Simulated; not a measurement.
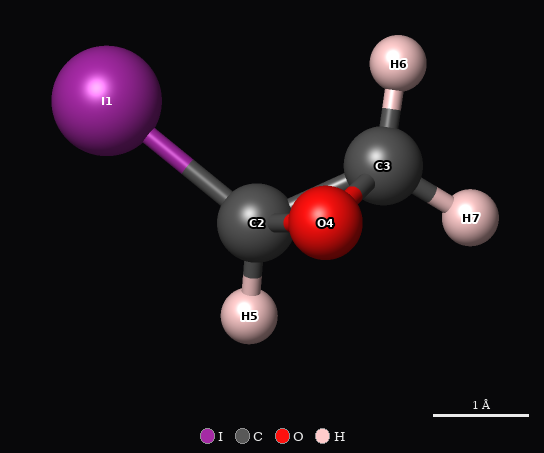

Starting structure of C2H3IO (coarse preliminary run). The picture is a ball-and-stick view, seen face on.

The start comes from a force field.

Computed with RKS PBE-D4/def2-SVP.

Input file:
```yaml
crystal:
  periodic: [false, false, false]
  atoms:
    - {symbol: I, position_ang: [-2.349500, -0.155500, 0.155700]}
    - {symbol: C, position_ang: [-0.444000, 0.070600, -0.547200]}
    - {symbol: C, position_ang: [0.643300, -0.008000, 0.443300]}
    - {symbol: O, position_ang: [0.451400, -1.086700, -0.431200]}
    - {symbol: H, position_ang: [-0.298200, 0.685600, -1.440700]}
    - {symbol: H, position_ang: [0.451800, -0.131400, 1.506100]}
    - {symbol: H, position_ang: [1.606400, 0.557300, 0.268300]}
basis:
  gaussian: {orbitals: def2-SVP}
hamiltonian: {xc: pbe, dispersion: d4}
relax: {f_tol: 0.03, max_steps: 200}
```

Predict the outcome.

Answer. The atom that moves furthest after the best rigid fit is I1 (0.11 Å). By element the largest moves are I 0.11 Å, C 0.07 Å, H 0.06 Å, O 0.03 Å. Some distances before and after: I1–C2 2.044 → 2.183 Å, C2–O4 1.468 → 1.386 Å, C3–O4 1.402 → 1.447 Å, C3–H7 1.130 → 1.106 Å. Among the angles between lasting bonds that change: I1–C2–H5 117.9° → 108.8°, H6–C3–H7 111.0° → 116.4°, C3–C2–H5 118.7° → 123.7°. After 5 accepted moves (6 points after the start) the energy has fallen by 0.251 eV. The largest force component goes from 2.4 to 0.019 eV/Å. The line search rejected the trial step at point 4 of the run, counted from 0. The run took roughly 30 core-seconds on a shared host.

The structure at the end:

```xyz
7

I    -2.4559   -0.1395    0.1236
C    -0.3804    0.0529   -0.5242
C     0.7073    0.0244    0.4629
O     0.4353   -1.0656   -0.4487
H    -0.3516    0.6519   -1.4519
H     0.4595   -0.1674    1.5226
H     1.6471    0.5752    0.2699
```

After the run, drawn alike:

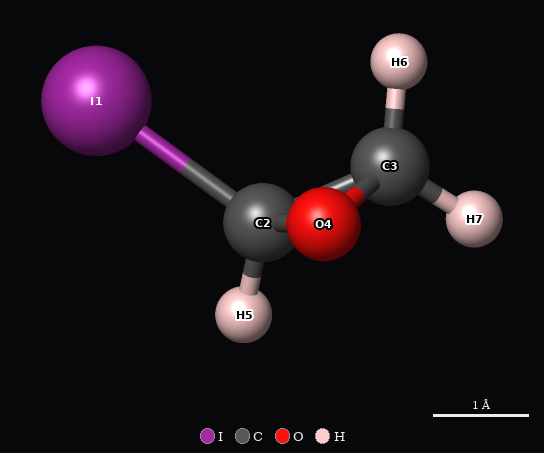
